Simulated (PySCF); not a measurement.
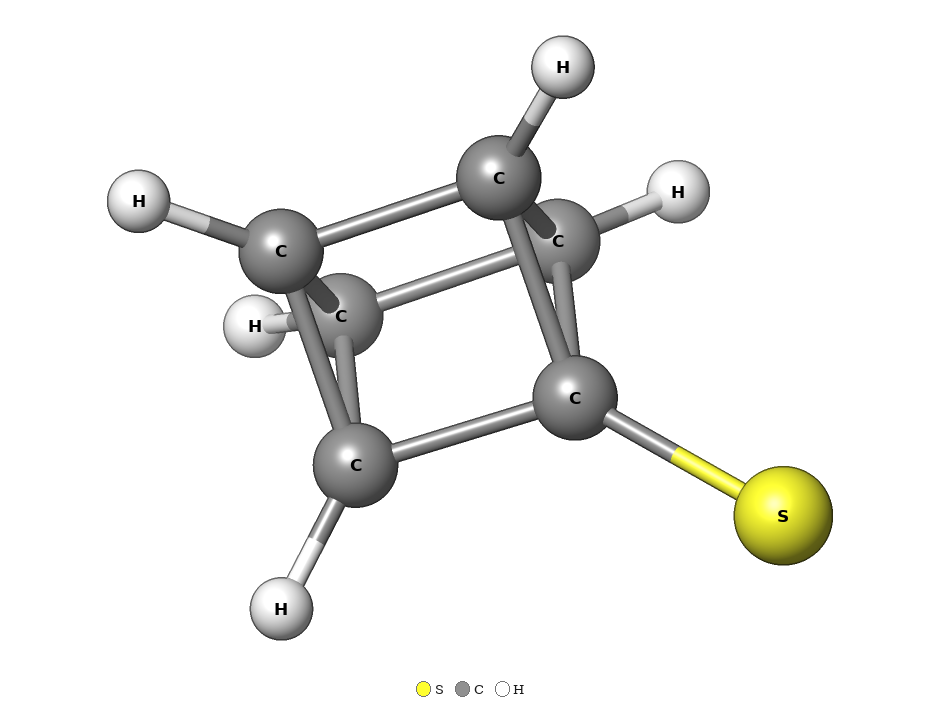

The species is neutral and a spin doublet. Computed geometry: GFN2-xTB optimisation. No frequency run is at hand to confirm it as a minimum. Method: UKS B3LYP, pcH-1 on C H S, non-relativistic (PySCF 2.14.0).

> Give the isotropic g value at this level.

2.03683.

> Estimate the ⟨S²⟩ of the determinant.

0.754.

The run warned: orbitally degenerate or nearly so: second-order g, spin-orbit hyperfine and D do not apply.

Timing: the PySCF run behind this (12 atoms in its input) took 46 s on one thread of Arm Neoverse V1, with a peak memory of 0.9 GiB. The host was shared with other jobs.
